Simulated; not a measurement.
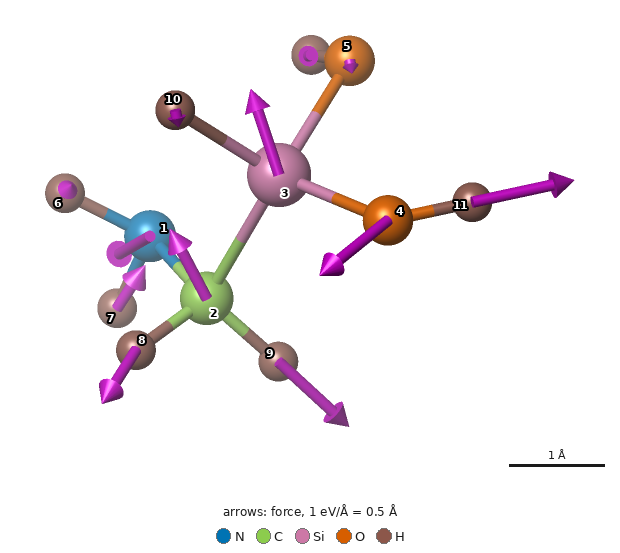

Starting geometry of CH₇NO₂Si (coarse preliminary run) with the computed forces as purple arrows. The picture is a ball-and-stick view, seen from a free direction.

The start comes from a force field.

Method: RKS PBE-D4/def2-SVP.

The input:
```yaml
crystal:
  periodic: [false, false, false]
  atoms:
    - {symbol: N, position_ang: [-0.559600, 1.561300, -0.436700]}
    - {symbol: C, position_ang: [-0.943400, 0.285700, 0.121200]}
    - {symbol: Si, position_ang: [0.596000, -0.731000, 0.401600]}
    - {symbol: O, position_ang: [0.426400, -2.349200, 0.538000]}
    - {symbol: O, position_ang: [1.687700, -0.519000, -0.867100]}
    - {symbol: H, position_ang: [-0.166400, 2.199100, 0.269400]}
    - {symbol: H, position_ang: [-1.451100, 2.091300, -0.676300]}
    - {symbol: H, position_ang: [-1.458300, 0.428600, 1.049300]}
    - {symbol: H, position_ang: [-1.573900, -0.230200, -0.545600]}
    - {symbol: H, position_ang: [1.296600, -0.258900, 1.672500]}
    - {symbol: H, position_ang: [0.666300, -2.871700, -0.194900]}
    - {symbol: H, position_ang: [1.556700, 0.339000, -1.297400]}
basis:
  gaussian: {orbitals: def2-SVP}
hamiltonian: {xc: pbe, dispersion: d4}
relax: {f_tol: 0.03, max_steps: 200}
```

Run as
```bash
dft run in.yaml --threads 4 --pin off --events-out ev --progress --plain --max-ram 10444MiB
```

Question: What follows when this structure is relaxed?

Answer: It isn't relaxed: the largest force vector, on N1, is 2.43 eV/Å. The final displacements have little in common with the starting forces (cosine between the two patterns 0.09). The largest move after the best rigid fit is that of H12, 0.49 Å. By element the largest moves are H 0.49 Å, O 0.36 Å, Si 0.19 Å, N 0.17 Å, C 0.14 Å. Among the contacts that change: C2–H9 1.053 → 1.113 Å, C2–Si3 1.866 → 1.921 Å, C2–H8 1.071 → 1.117 Å, Si3–O4 1.633 → 1.677 Å. Bond angles that change, for instance: C2–Si3–O5 110.6° → 100.7°, O4–Si3–O5 104.7° → 113.0°, Si3–O5–H12 111.0° → 103.5°. Among other motions, groups turn about Si3–O4 by about 30°, Si3–O5 by about 20°. The energy falls by 0.448 eV in 10 geometry steps. Largest force component: 2 eV/Å at the start, 0.02 eV/Å at the end.

Cost: the run behind this (12 atoms in its input) took 14 s on 4 threads of Arm Neoverse V1. The host was shared, and the program was a development build.
